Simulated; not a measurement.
Molecular dynamics of AlNH₄F₂ (part 1 of 5)

The run: molecular dynamics of AlNH₄F₂. Method and program: UKS revPBE/6-31G*.

It belongs to a series of runs on one base structure; here: dynamics from the highest image of the converged band. Figures and captions count atoms from 1; the log counts them from 0 in places.

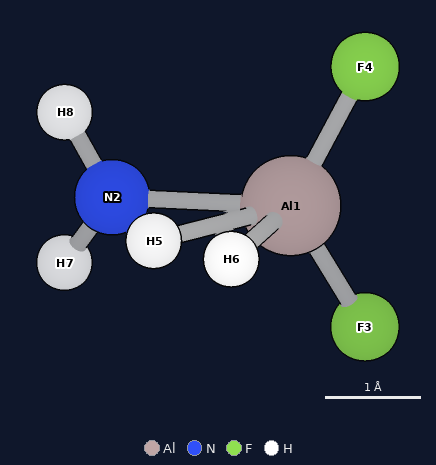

Fig. 1: The starting structure (ball-and-stick view, seen at a tilt; atoms are numbered from 1 in the order of the input). Sticks mark near contacts. Bond lengths as drawn: Al–F 1.67 Å, Al–H 1.82 to 1.83 Å, Al–N 1.90 Å and H–N 1.03 Å.

Key numbers

| quantity | value |
| --- | --- |
| outcome | finished |
| mean temperature over the second half | 769 K |
| trajectory | 200 steps, 100 fs |
| ensemble | nve |
| temperature in the input | 100.0 K |
| time step | 0.5 fs |
| potential energy (last step) | −13585.6526 eV |
| mean-field energy (last step) | −13585.6526 eV |
| largest force (length of the vector) (last step) | 2.327 eV/Å |
| hardware | 2 threads of Intel Xeon (Granite Rapids), 16 GiB of memory available, shared host |
| wall time | 2.9 min (CPU time 5.6 min) |
| peak memory | 0.16 GiB |

Remarks

So short a trajectory is not equilibrated.

The input
```yaml
crystal:
  periodic: [false, false, false]
  atoms:
    - { symbol: Al, position_ang: [-0.095814, -0.893584, 0.059557] }
    - { symbol: "N", position_ang: [0.544083, 0.868583, -0.241891] }
    - { symbol: F, position_ang: [-0.552384, -1.751495, -1.30144] }
    - { symbol: F, position_ang: [0.543145, -1.689387, 1.38441] }
    - { symbol: H, position_ang: [-0.800969, 0.778242, 0.308779] }
    - { symbol: H, position_ang: [-1.504582, 0.126777, 0.610679] }
    - { symbol: H, position_ang: [0.616923, 1.262824, -1.185593] }
    - { symbol: H, position_ang: [1.249598, 1.298141, 0.365599] }
magnetization:
  spin_polarized: true
basis:
  gaussian: { orbitals: "6-31G*" }
hamiltonian:
  xc: revpbe
md:
  timestep: 0.5
  n_steps: 200
  ensemble: nve
  temperature: 100.0
  initial_velocities: maxwell_boltzmann
  seed: 7758
```

Launched with:
```bash
dft run input.yaml --threads 2 --pin off --max-ram 3072MiB --backend cpu --events-out ev --progress --plain --runs-dir out
```

What the program printed
```
Engine: dft, x86_64-unknown-linux-gnu
Functional definition: revPBE
  parameter kappa = 1.245
  parameter beta = 0.06672455060314922
  exchange = pbe_x(kappa = kappa, mu = beta*pi^2/3)
  correlation = pbe_c(beta = beta)
824 factors; their error is unknown
mean field evaluation 1: about -13575.0105 eV, gradient 5.3e1 eV
mean field evaluation 2: about -13541.1588 eV, gradient 1.0e2 eV
mean field evaluation 4: about -13584.7362 eV, gradient 3.5e0 eV
mean field evaluation 8: about -13584.8075 eV, gradient 1.6e-1 eV
mean field evaluation 16: about -13584.7746 eV, gradient 1.6e-4 eV
mean field -13584.77458970 eV, -499.2312580805 hartree, gradient 7.4e-6 eV, S^2 0.000000; 0 other end points of the search recorded, 0 dependent functions left out
the calculation of the forces begins
reference -13584.77465062 eV, -499.2312603195 hartree; 21, 21 occupied and 51, 51 virtual orbitals, 824 factors
md step     0: t =     0.00 fs  T =   100.0 K  F+E_penalty+E_count = -13584.77458970 eV  E_kin = 0.077556 eV  conserved = -13584.69703370 eV  (29 SCF iters)
these checks for a lower state are left out or cut short: starts, cluster_reference, orbital_swaps, neighbouring_geometries, increment
824 factors; their error is unknown
mean field -13584.77372987 eV, -499.2312264825 hartree, gradient 2.3e-5 eV, S^2 0.000000; 0 other end points of the search recorded, 0 dependent functions left out
the calculation of the forces begins
reference -13584.77379080 eV, -499.2312287215 hartree; 21, 21 occupied and 51, 51 virtual orbitals, 824 factors
md step     1: t =     0.50 fs  T =    98.9 K  F+E_penalty+E_count = -13584.77372987 eV  E_kin = 0.076708 eV  conserved = -13584.69702140 eV  (29 SCF iters)
[... from here on the SCF iterations and repeated set-up lines of each step are left out, up to the last step ...]
md step     2: t =     1.00 fs  T =    95.9 K  F+E_penalty+E_count = -13584.77137333 eV  E_kin = 0.074387 eV  conserved = -13584.69698681 eV  (29 SCF iters)
md step     3: t =     1.50 fs  T =    91.7 K  F+E_penalty+E_count = -13584.76806644 eV  E_kin = 0.071126 eV  conserved = -13584.69694070 eV  (28 SCF iters)
md step     4: t =     2.00 fs  T =    87.2 K  F+E_penalty+E_count = -13584.76453690 eV  E_kin = 0.067641 eV  conserved = -13584.69689592 eV  (29 SCF iters)
md step     5: t =     2.50 fs  T =    83.3 K  F+E_penalty+E_count = -13584.76149261 eV  E_kin = 0.064630 eV  conserved = -13584.69686265 eV  (29 SCF iters)
md step     6: t =     3.00 fs  T =    80.7 K  F+E_penalty+E_count = -13584.75945796 eV  E_kin = 0.062612 eV  conserved = -13584.69684571 eV  (29 SCF iters)
md step     7: t =     3.50 fs  T =    79.8 K  F+E_penalty+E_count = -13584.75869580 eV  E_kin = 0.061852 eV  conserved = -13584.69684392 eV  (29 SCF iters)
md step     8: t =     4.00 fs  T =    80.4 K  F+E_penalty+E_count = -13584.75923319 eV  E_kin = 0.062384 eV  conserved = -13584.69684917 eV  (30 SCF iters)
md step     9: t =     4.50 fs  T =    82.7 K  F+E_penalty+E_count = -13584.76098621 eV  E_kin = 0.064136 eV  conserved = -13584.69685007 eV  (30 SCF iters)
md step    10: t =     5.00 fs  T =    86.5 K  F+E_penalty+E_count = -13584.76394027 eV  E_kin = 0.067105 eV  conserved = -13584.69683549 eV  (30 SCF iters)
md step    11: t =     5.50 fs  T =    92.2 K  F+E_penalty+E_count = -13584.76832436 eV  E_kin = 0.071525 eV  conserved = -13584.69679921 eV  (29 SCF iters)
md step    12: t =     6.00 fs  T =   100.5 K  F+E_penalty+E_count = -13584.77470809 eV  E_kin = 0.077965 eV  conserved = -13584.69674326 eV  (30 SCF iters)
md step    13: t =     6.50 fs  T =   112.6 K  F+E_penalty+E_count = -13584.78397057 eV  E_kin = 0.087292 eV  conserved = -13584.69667821 eV  (30 SCF iters)
md step    14: t =     7.00 fs  T =   129.6 K  F+E_penalty+E_count = -13584.79714086 eV  E_kin = 0.100521 eV  conserved = -13584.69661937 eV  (30 SCF iters)
md step    15: t =     7.50 fs  T =   152.9 K  F+E_penalty+E_count = -13584.81517039 eV  E_kin = 0.118590 eV  conserved = -13584.69658083 eV  (30 SCF iters)
md step    16: t =     8.00 fs  T =   183.3 K  F+E_penalty+E_count = -13584.83873007 eV  E_kin = 0.142160 eV  conserved = -13584.69657056 eV  (30 SCF iters)
md step    17: t =     8.50 fs  T =   221.1 K  F+E_penalty+E_count = -13584.86810081 eV  E_kin = 0.171508 eV  conserved = -13584.69659304 eV  (30 SCF iters)
md step    18: t =     9.00 fs  T =   266.2 K  F+E_penalty+E_count = -13584.90313532 eV  E_kin = 0.206480 eV  conserved = -13584.69665581 eV  (29 SCF iters)
md step    19: t =     9.50 fs  T =   317.7 K  F+E_penalty+E_count = -13584.94318870 eV  E_kin = 0.246410 eV  conserved = -13584.69677869 eV  (27 SCF iters)
md step    20: t =    10.00 fs  T =   373.8 K  F+E_penalty+E_count = -13584.98688996 eV  E_kin = 0.289895 eV  conserved = -13584.69699528 eV  (29 SCF iters)
md step    21: t =    10.50 fs  T =   431.2 K  F+E_penalty+E_count = -13585.03174043 eV  E_kin = 0.334406 eV  conserved = -13584.69733489 eV  (29 SCF iters)
md step    22: t =    11.00 fs  T =   484.9 K  F+E_penalty+E_count = -13585.07381066 eV  E_kin = 0.376036 eV  conserved = -13584.69777435 eV  (28 SCF iters)
md step    23: t =    11.50 fs  T =   528.7 K  F+E_penalty+E_count = -13585.10822991 eV  E_kin = 0.410063 eV  conserved = -13584.69816696 eV  (29 SCF iters)
md step    24: t =    12.00 fs  T =   558.5 K  F+E_penalty+E_count = -13585.13139093 eV  E_kin = 0.433169 eV  conserved = -13584.69822228 eV  (29 SCF iters)
md step    25: t =    12.50 fs  T =   576.7 K  F+E_penalty+E_count = -13585.14493764 eV  E_kin = 0.447264 eV  conserved = -13584.69767383 eV  (29 SCF iters)
md step    26: t =    13.00 fs  T =   596.1 K  F+E_penalty+E_count = -13585.15894193 eV  E_kin = 0.462279 eV  conserved = -13584.69666304 eV  (29 SCF iters)
md step    27: t =    13.50 fs  T =   635.8 K  F+E_penalty+E_count = -13585.18906200 eV  E_kin = 0.493117 eV  conserved = -13584.69594498 eV  (28 SCF iters)
md step    28: t =    14.00 fs  T =   708.2 K  F+E_penalty+E_count = -13585.24560074 eV  E_kin = 0.549275 eV  conserved = -13584.69632529 eV  (29 SCF iters)
md step    29: t =    14.50 fs  T =   805.7 K  F+E_penalty+E_count = -13585.32262511 eV  E_kin = 0.624894 eV  conserved = -13584.69773074 eV  (29 SCF iters)
md step    30: t =    15.00 fs  T =   902.8 K  F+E_penalty+E_count = -13585.39936307 eV  E_kin = 0.700152 eV  conserved = -13584.69921065 eV  (30 SCF iters)
md step    31: t =    15.50 fs  T =   971.9 K  F+E_penalty+E_count = -13585.45364810 eV  E_kin = 0.753741 eV  conserved = -13584.69990687 eV  (30 SCF iters)
md step    32: t =    16.00 fs  T =   998.9 K  F+E_penalty+E_count = -13585.47442378 eV  E_kin = 0.774745 eV  conserved = -13584.69967858 eV  (30 SCF iters)
md step    33: t =    16.50 fs  T =   987.0 K  F+E_penalty+E_count = -13585.46437516 eV  E_kin = 0.765481 eV  conserved = -13584.69889464 eV  (30 SCF iters)
md step    34: t =    17.00 fs  T =   950.2 K  F+E_penalty+E_count = -13585.43494653 eV  E_kin = 0.736961 eV  conserved = -13584.69798574 eV  (30 SCF iters)
md step    35: t =    17.50 fs  T =   906.1 K  F+E_penalty+E_count = -13585.39997382 eV  E_kin = 0.702757 eV  conserved = -13584.69721694 eV  (30 SCF iters)
md step    36: t =    18.00 fs  T =   870.1 K  F+E_penalty+E_count = -13585.37149213 eV  E_kin = 0.674810 eV  conserved = -13584.69668185 eV  (30 SCF iters)
md step    37: t =    18.50 fs  T =   853.2 K  F+E_penalty+E_count = -13585.35805399 eV  E_kin = 0.661672 eV  conserved = -13584.69638222 eV  (30 SCF iters)
md step    38: t =    19.00 fs  T =   861.6 K  F+E_penalty+E_count = -13585.36450162 eV  E_kin = 0.668201 eV  conserved = -13584.69630092 eV  (29 SCF iters)
md step    39: t =    19.50 fs  T =   897.0 K  F+E_penalty+E_count = -13585.39212711 eV  E_kin = 0.695687 eV  conserved = -13584.69643985 eV  (30 SCF iters)
md step    40: t =    20.00 fs  T =   956.5 K  F+E_penalty+E_count = -13585.43863111 eV  E_kin = 0.741805 eV  conserved = -13584.69682661 eV  (29 SCF iters)
md step    41: t =    20.50 fs  T =  1031.9 K  F+E_penalty+E_count = -13585.49779453 eV  E_kin = 0.800306 eV  conserved = -13584.69748847 eV  (30 SCF iters)
md step    42: t =    21.00 fs  T =  1110.0 K  F+E_penalty+E_count = -13585.55927550 eV  E_kin = 0.860883 eV  conserved = -13584.69839226 eV  (30 SCF iters)
md step    43: t =    21.50 fs  T =  1173.5 K  F+E_penalty+E_count = -13585.60947258 eV  E_kin = 0.910125 eV  conserved = -13584.69934770 eV  (30 SCF iters)
md step    44: t =    22.00 fs  T =  1205.5 K  F+E_penalty+E_count = -13585.63485394 eV  E_kin = 0.934933 eV  conserved = -13584.69992098 eV  (30 SCF iters)
md step    45: t =    22.50 fs  T =  1198.1 K  F+E_penalty+E_count = -13585.62874084 eV  E_kin = 0.929211 eV  conserved = -13584.69952962 eV  (30 SCF iters)
md step    46: t =    23.00 fs  T =  1162.6 K  F+E_penalty+E_count = -13585.59958664 eV  E_kin = 0.901647 eV  conserved = -13584.69793930 eV  (30 SCF iters)
md step    47: t =    23.50 fs  T =  1131.1 K  F+E_penalty+E_count = -13585.57318129 eV  E_kin = 0.877235 eV  conserved = -13584.69594634 eV  (30 SCF iters)
md step    48: t =    24.00 fs  T =  1140.7 K  F+E_penalty+E_count = -13585.57983845 eV  E_kin = 0.884682 eV  conserved = -13584.69515655 eV  (30 SCF iters)
md step    49: t =    24.50 fs  T =  1205.3 K  F+E_penalty+E_count = -13585.63115063 eV  E_kin = 0.934782 eV  conserved = -13584.69636853 eV  (29 SCF iters)
md step    50: t =    25.00 fs  T =  1302.6 K  F+E_penalty+E_count = -13585.70882786 eV  E_kin = 1.010258 eV  conserved = -13584.69856973 eV  (30 SCF iters)
md step    51: t =    25.50 fs  T =  1391.0 K  F+E_penalty+E_count = -13585.77895126 eV  E_kin = 1.078813 eV  conserved = -13584.70013826 eV  (30 SCF iters)
md step    52: t =    26.00 fs  T =  1438.0 K  F+E_penalty+E_count = -13585.81565608 eV  E_kin = 1.115269 eV  conserved = -13584.70038684 eV  (30 SCF iters)
md step    53: t =    26.50 fs  T =  1434.9 K  F+E_penalty+E_count = -13585.81248506 eV  E_kin = 1.112840 eV  conserved = -13584.69964535 eV  (30 SCF iters)
md step    54: t =    27.00 fs  T =  1392.8 K  F+E_penalty+E_count = -13585.77873233 eV  E_kin = 1.080192 eV  conserved = -13584.69854007 eV  (30 SCF iters)
md step    55: t =    27.50 fs  T =  1331.8 K  F+E_penalty+E_count = -13585.73038874 eV  E_kin = 1.032869 eV  conserved = -13584.69751932 eV  (30 SCF iters)
md step    56: t =    28.00 fs  T =  1271.7 K  F+E_penalty+E_count = -13585.68304547 eV  E_kin = 0.986268 eV  conserved = -13584.69677722 eV  (30 SCF iters)
md step    57: t =    28.50 fs  T =  1227.6 K  F+E_penalty+E_count = -13585.64844944 eV  E_kin = 0.952100 eV  conserved = -13584.69634954 eV  (30 SCF iters)
md step    58: t =    29.00 fs  T =  1208.6 K  F+E_penalty+E_count = -13585.63354495 eV  E_kin = 0.937322 eV  conserved = -13584.69622327 eV  (28 SCF iters)
md step    59: t =    29.50 fs  T =  1217.3 K  F+E_penalty+E_count = -13585.64045012 eV  E_kin = 0.944052 eV  conserved = -13584.69639852 eV  (29 SCF iters)
md step    60: t =    30.00 fs  T =  1250.1 K  F+E_penalty+E_count = -13585.66642214 eV  E_kin = 0.969524 eV  conserved = -13584.69689768 eV  (29 SCF iters)
md step    61: t =    30.50 fs  T =  1297.0 K  F+E_penalty+E_count = -13585.70365838 eV  E_kin = 1.005935 eV  conserved = -13584.69772362 eV  (30 SCF iters)
md step    62: t =    31.00 fs  T =  1342.0 K  F+E_penalty+E_count = -13585.73959379 eV  E_kin = 1.040833 eV  conserved = -13584.69876072 eV  (29 SCF iters)
md step    63: t =    31.50 fs  T =  1366.1 K  F+E_penalty+E_count = -13585.75914794 eV  E_kin = 1.059496 eV  conserved = -13584.69965151 eV  (30 SCF iters)
md step    64: t =    32.00 fs  T =  1354.9 K  F+E_penalty+E_count = -13585.75055510 eV  E_kin = 1.050771 eV  conserved = -13584.69978374 eV  (29 SCF iters)
md step    65: t =    32.50 fs  T =  1309.7 K  F+E_penalty+E_count = -13585.71440344 eV  E_kin = 1.015742 eV  conserved = -13584.69866136 eV  (29 SCF iters)
md step    66: t =    33.00 fs  T =  1254.8 K  F+E_penalty+E_count = -13585.66987802 eV  E_kin = 0.973194 eV  conserved = -13584.69668409 eV  (29 SCF iters)
md step    67: t =    33.50 fs  T =  1227.6 K  F+E_penalty+E_count = -13585.64744376 eV  E_kin = 0.952049 eV  conserved = -13584.69539441 eV  (30 SCF iters)
md step    68: t =    34.00 fs  T =  1250.8 K  F+E_penalty+E_count = -13585.66617400 eV  E_kin = 0.970095 eV  conserved = -13584.69607851 eV  (29 SCF iters)
md step    69: t =    34.50 fs  T =  1312.2 K  F+E_penalty+E_count = -13585.71585167 eV  E_kin = 1.017705 eV  conserved = -13584.69814678 eV  (30 SCF iters)
md step    70: t =    35.00 fs  T =  1373.8 K  F+E_penalty+E_count = -13585.76529648 eV  E_kin = 1.065446 eV  conserved = -13584.69985062 eV  (29 SCF iters)
md step    71: t =    35.50 fs  T =  1401.7 K  F+E_penalty+E_count = -13585.78734299 eV  E_kin = 1.087134 eV  conserved = -13584.70020902 eV  (30 SCF iters)
md step    72: t =    36.00 fs  T =  1385.6 K  F+E_penalty+E_count = -13585.77411855 eV  E_kin = 1.074621 eV  conserved = -13584.69949745 eV  (29 SCF iters)
md step    73: t =    36.50 fs  T =  1335.7 K  F+E_penalty+E_count = -13585.73436215 eV  E_kin = 1.035915 eV  conserved = -13584.69844685 eV  (31 SCF iters)
md step    74: t =    37.00 fs  T =  1270.7 K  F+E_penalty+E_count = -13585.68306744 eV  E_kin = 0.985506 eV  conserved = -13584.69756122 eV  (31 SCF iters)
md step    75: t =    37.50 fs  T =  1207.7 K  F+E_penalty+E_count = -13585.63362796 eV  E_kin = 0.936641 eV  conserved = -13584.69698672 eV  (30 SCF iters)
md step    76: t =    38.00 fs  T =  1158.4 K  F+E_penalty+E_count = -13585.59507781 eV  E_kin = 0.898403 eV  conserved = -13584.69667481 eV  (30 SCF iters)
md step    77: t =    38.50 fs  T =  1129.3 K  F+E_penalty+E_count = -13585.57240865 eV  E_kin = 0.875851 eV  conserved = -13584.69655731 eV  (27 SCF iters)
md step    78: t =    39.00 fs  T =  1122.8 K  F+E_penalty+E_count = -13585.56742239 eV  E_kin = 0.870796 eV  conserved = -13584.69662608 eV  (31 SCF iters)
md step    79: t =    39.50 fs  T =  1137.1 K  F+E_penalty+E_count = -13585.57884849 eV  E_kin = 0.881921 eV  conserved = -13584.69692745 eV  (30 SCF iters)
md step    80: t =    40.00 fs  T =  1165.9 K  F+E_penalty+E_count = -13585.60175226 eV  E_kin = 0.904246 eV  conserved = -13584.69750674 eV  (29 SCF iters)
md step    81: t =    40.50 fs  T =  1197.5 K  F+E_penalty+E_count = -13585.62707276 eV  E_kin = 0.928750 eV  conserved = -13584.69832268 eV  (31 SCF iters)
md step    82: t =    41.00 fs  T =  1216.5 K  F+E_penalty+E_count = -13585.64258288 eV  E_kin = 0.943431 eV  conserved = -13584.69915167 eV  (30 SCF iters)
md step    83: t =    41.50 fs  T =  1208.2 K  F+E_penalty+E_count = -13585.63661934 eV  E_kin = 0.937068 eV  conserved = -13584.69955088 eV  (31 SCF iters)
md step    84: t =    42.00 fs  T =  1167.9 K  F+E_penalty+E_count = -13585.60482764 eV  E_kin = 0.905788 eV  conserved = -13584.69903988 eV  (31 SCF iters)
md step    85: t =    42.50 fs  T =  1107.8 K  F+E_penalty+E_count = -13585.55679110 eV  E_kin = 0.859183 eV  conserved = -13584.69760850 eV  (31 SCF iters)
md step    86: t =    43.00 fs  T =  1056.0 K  F+E_penalty+E_count = -13585.51515440 eV  E_kin = 0.819013 eV  conserved = -13584.69614175 eV  (31 SCF iters)
md step    87: t =    43.50 fs  T =  1039.5 K  F+E_penalty+E_count = -13585.50207884 eV  E_kin = 0.806206 eV  conserved = -13584.69587255 eV  (30 SCF iters)
md step    88: t =    44.00 fs  T =  1063.2 K  F+E_penalty+E_count = -13585.52159379 eV  E_kin = 0.824545 eV  conserved = -13584.69704900 eV  (31 SCF iters)
md step    89: t =    44.50 fs  T =  1105.6 K  F+E_penalty+E_count = -13585.55608952 eV  E_kin = 0.857461 eV  conserved = -13584.69862805 eV  (30 SCF iters)
md step    90: t =    45.00 fs  T =  1136.6 K  F+E_penalty+E_count = -13585.58102816 eV  E_kin = 0.881539 eV  conserved = -13584.69948906 eV  (30 SCF iters)
md step    91: t =    45.50 fs  T =  1137.4 K  F+E_penalty+E_count = -13585.58153368 eV  E_kin = 0.882143 eV  conserved = -13584.69939101 eV  (30 SCF iters)
md step    92: t =    46.00 fs  T =  1106.6 K  F+E_penalty+E_count = -13585.55699553 eV  E_kin = 0.858241 eV  conserved = -13584.69875455 eV  (31 SCF iters)
md step    93: t =    46.50 fs  T =  1054.2 K  F+E_penalty+E_count = -13585.51565489 eV  E_kin = 0.817607 eV  conserved = -13584.69804816 eV  (31 SCF iters)
md step    94: t =    47.00 fs  T =   993.1 K  F+E_penalty+E_count = -13585.46770369 eV  E_kin = 0.770212 eV  conserved = -13584.69749144 eV  (31 SCF iters)
md step    95: t =    47.50 fs  T =   934.2 K  F+E_penalty+E_count = -13585.42163222 eV  E_kin = 0.724534 eV  conserved = -13584.69709822 eV  (28 SCF iters)
md step    96: t =    48.00 fs  T =   885.6 K  F+E_penalty+E_count = -13585.38362543 eV  E_kin = 0.686801 eV  conserved = -13584.69682403 eV  (30 SCF iters)
md step    97: t =    48.50 fs  T =   852.7 K  F+E_penalty+E_count = -13585.35799288 eV  E_kin = 0.661330 eV  conserved = -13584.69666306 eV  (31 SCF iters)
md step    98: t =    49.00 fs  T =   838.8 K  F+E_penalty+E_count = -13585.34717093 eV  E_kin = 0.650505 eV  conserved = -13584.69666598 eV  (31 SCF iters)
md step    99: t =    49.50 fs  T =   843.4 K  F+E_penalty+E_count = -13585.35098204 eV  E_kin = 0.654077 eV  conserved = -13584.69690491 eV  (30 SCF iters)
md step   100: t =    50.00 fs  T =   861.6 K  F+E_penalty+E_count = -13585.36565181 eV  E_kin = 0.668237 eV  conserved = -13584.69741466 eV  (31 SCF iters)
md step   101: t =    50.50 fs  T =   883.7 K  F+E_penalty+E_count = -13585.38349094 eV  E_kin = 0.685373 eV  conserved = -13584.69811830 eV  (31 SCF iters)
md step   102: t =    51.00 fs  T =   896.9 K  F+E_penalty+E_count = -13585.39435197 eV  E_kin = 0.695592 eV  conserved = -13584.69875982 eV  (30 SCF iters)
md step   103: t =    51.50 fs  T =   890.7 K  F+E_penalty+E_count = -13585.38973694 eV  E_kin = 0.690812 eV  conserved = -13584.69892454 eV  (30 SCF iters)
md step   104: t =    52.00 fs  T =   864.7 K  F+E_penalty+E_count = -13585.36891572 eV  E_kin = 0.670625 eV  conserved = -13584.69829041 eV  (31 SCF iters)
md step   105: t =    52.50 fs  T =   832.9 K  F+E_penalty+E_count = -13585.34305949 eV  E_kin = 0.645973 eV  conserved = -13584.69708666 eV  (31 SCF iters)
md step   106: t =    53.00 fs  T =   818.5 K  F+E_penalty+E_count = -13585.33101671 eV  E_kin = 0.634784 eV  conserved = -13584.69623250 eV  (30 SCF iters)
md step   107: t =    53.50 fs  T =   837.0 K  F+E_penalty+E_count = -13585.34567333 eV  E_kin = 0.649113 eV  conserved = -13584.69656078 eV  (31 SCF iters)
md step   108: t =    54.00 fs  T =   882.4 K  F+E_penalty+E_count = -13585.38221817 eV  E_kin = 0.684389 eV  conserved = -13584.69782965 eV  (31 SCF iters)
md step   109: t =    54.50 fs  T =   931.7 K  F+E_penalty+E_count = -13585.42160619 eV  E_kin = 0.722626 eV  conserved = -13584.69897990 eV  (29 SCF iters)
```
